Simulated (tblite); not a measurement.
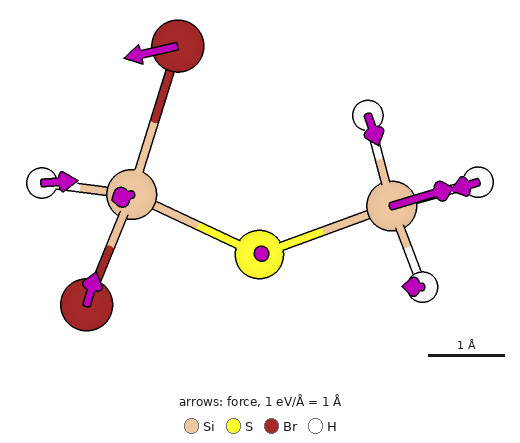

Starting geometry of Si2H4SBr2 with the computed forces as purple arrows. Style: ball-and-stick. Shown face on.

All numbers below come from tblite, GFN2-xTB geometry optimisation, gas phase. 

### What follows when this structure is relaxed?

It isn't relaxed: the largest force vector, on a Si atom, is 1.21 eV/Å. The final displacements follow the starting forces only in part (cosine between the two patterns 0.36). After 58 geometry steps the energy has fallen by 28.6 kJ/mol. The largest move after the best rigid fit is that of the S atom, 0.57 Å. By element the largest moves are S 0.57 Å, Br 0.56 Å, H 0.51 Å, Si 0.09 Å. Near-neighbour distances that change, for instance: Br–Si 2.262 → 2.214 Å, H–Si 1.464 → 1.440 Å, H–Si 1.477 → 1.457 Å, S–Si 2.159 → 2.169 Å. Among the angles between lasting bonds that change: S–Si–H 113.1° → 100.3°, H–Si–H 108.2° → 115.1°, H–Si–H 107.4° → 112.4°. Among other motions, groups turn about S–Si by about 30°, S–Si by about 30°.

Time and hardware: the GFN2-xTB geometry optimisation behind this (9 atoms in its input) took 0.47 s of wall time on one thread of Arm Neoverse V1, with a peak memory of 0.18 GiB. The host was shared with other jobs.
